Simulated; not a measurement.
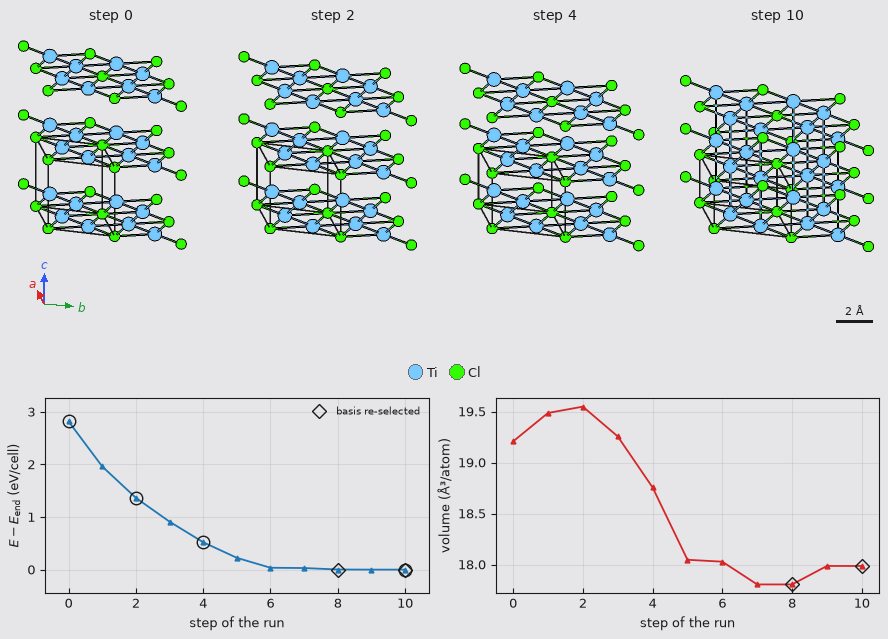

Frames of a relaxation of solid Ti2Cl (a generated structure, set up in P6/mmm) (coarse preliminary run), marked on the history of the run. A ball-and-stick model of the cell of the calculation, repeated 2 × 2 × 2 with one cell outlined, seen from a free direction.

These are results of an electronic-structure code, DFT PBE, scalar-relativistic, plane waves, PAW, not measurements.

The input:
```yaml
crystal:
  lattice:
    - [4.01614662, 0.0, 0.0]
    - [-2.00807331, 3.478085, 0.0]
    - [0.0, 0.0, 4.12509071]
  atoms:
    - { symbol: Ti, position: [0.33333333, 0.66666667, 0.0], spin: 1.0 }
    - { symbol: Ti, position: [0.66666667, 0.33333333, 0.0], spin: 1.0 }
    - { symbol: Cl, position: [0.0, 0.0, 0.0] }
basis:
  ecutwfc: 420
kpoints:
  mp_grid: { grid: [6, 6, 4] }
hamiltonian:
  xc: pbe
scf:
  occupations: { method: gaussian, width: 0.1 }
  lower_state_search: "off"
output:
  forces: true
  stress: true
  eigenvalues: true
  populations: true
magnetization:
  spin_polarized: true
relax:
  adjacent_minimum: "off"
  f_tol: 0.04
  max_steps: 70
  cell: { stress_tol: 0.4 }
```

Command:
```bash
dft run input.yaml --threads 1 --pin off --max-ram 2560MiB --backend cpu --events-out ev --progress --plain --runs-dir out
```

**Describe the path.**

The atoms keep their places relative to the cell (all moves are under 0.005 Å). Cell: a = b 4.016 → 4.657 Å (+15.9 %), c 4.125 → 2.873 Å (−30.3 %). Volume −6.4 %. Among the contacts that change: Ti1–Ti1 4.125 → 2.873 Å, Ti1–Cl3 2.319 → 2.689 Å, Ti1–Ti2 2.319 → 2.689 Å. The space group stays P6/mmm (No. 191). After 8 accepted moves (10 points after the start) the energy has fallen by 2.817 eV per cell of the calculation. All forces vanish by symmetry, so only the cell relaxes. Pressure: 19.49 GPa at the start and −0.02 GPa at the end. At 2 points the geometry stayed and the basis and grid were re-selected for the new cell (energy shift of 28.1 meV per cell of the calculation at most each time). The program noted that the starting moments weren't kept. The run may lie on a higher electronic state than the lowest, so the end point isn't shown to be the ground-state structure. Cost: 120 s on 1 thread of Intel(R) Xeon(R) Processor @ 2.50GHz (Skylake/Cascade Lake) (shared host), peak memory 0.38 GiB. From step 0 to 2: volume +1.8 %, energy −1.452 eV per cell of the calculation. From step 2 to 4: volume −4.1 %, energy −0.844 eV per cell of the calculation. From step 4 to 10: volume −4.1 %, energy −0.521 eV per cell of the calculation.

Limits of the set-up: the k-point mesh is coarse for a cell with partly filled bands.
